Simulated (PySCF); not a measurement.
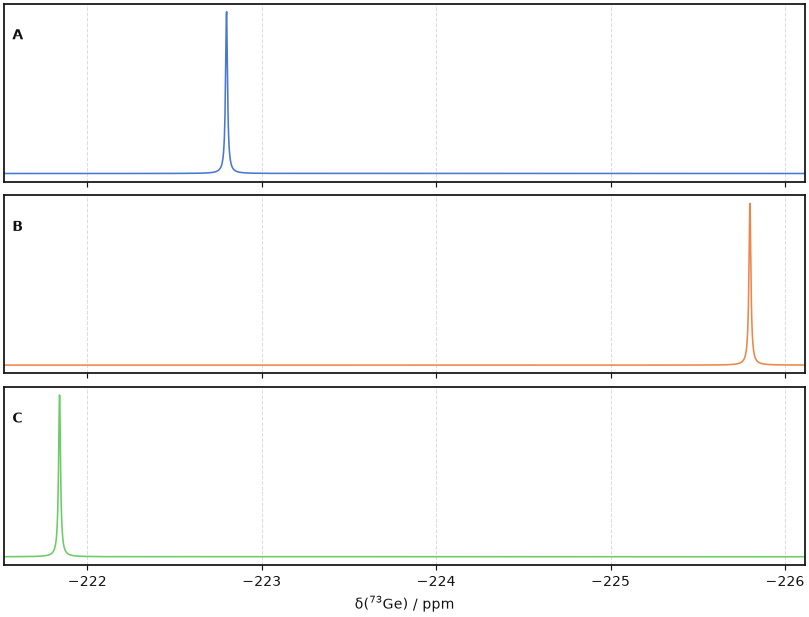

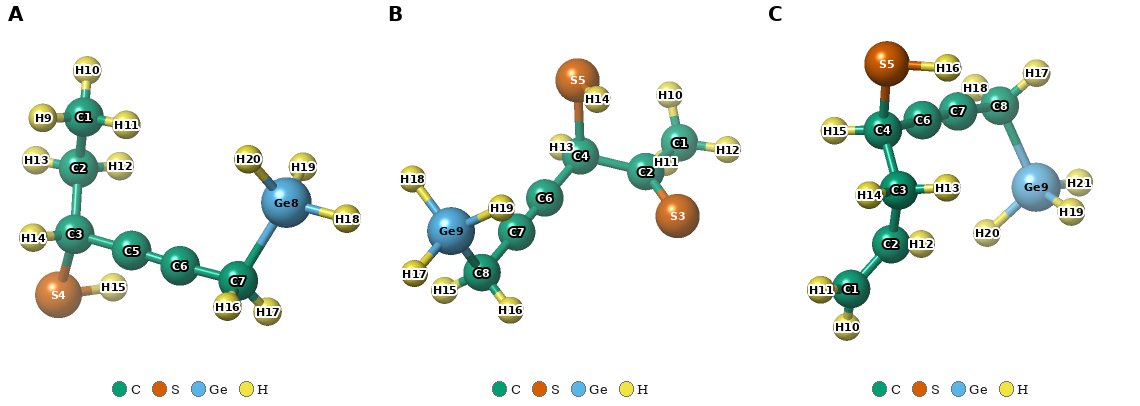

Related molecules: A is C₆H₁₂GeS, SMILES CC[C@@H](S)C#C[CH2][GeH3], singlet; B is C₆H₁₀GeS₂, SMILES CC(=S)[C@H](S)C#C[CH2][GeH3], singlet; C is C₇H₁₂GeS, SMILES C=CC[C@@H](S)C#C[CH2][GeH3], singlet. GIAO ⁷³Ge shifts against GeMe₄, PBE0/pcSseg-1, PySCF, at a GFN2-xTB geometry (no frequency check); fully decoupled, line heights follow the number of nuclei within a panel, widths are arbitrary (no quadrupolar broadening); values of one conformer, averaged over methyl-type rotors and exact or near symmetry; other conformers aren't averaged in.

**How does the ⁷³Ge shift respond?**

From A (−222.8 ppm) to B (−225.8 ppm) the nucleus is shielded by 3.0 ppm. From A (−222.8 ppm) to C (−221.8 ppm) the nucleus is deshielded by 1.0 ppm.

Limits of at least one run: relativity, spin-orbit coupling included, is left out, which matters for Ge nuclei and their neighbours; the tight-binding geometry is rougher than a DFT one and adds to the error.

Run times: 3 timed runs behind this (PBE0/pcSseg-1 NMR shielding; inputs of 19 to 21 atoms) took 54 to 89 s of wall time each, on one thread of Arm Neoverse V1. The hosts were shared, so the times are rough.
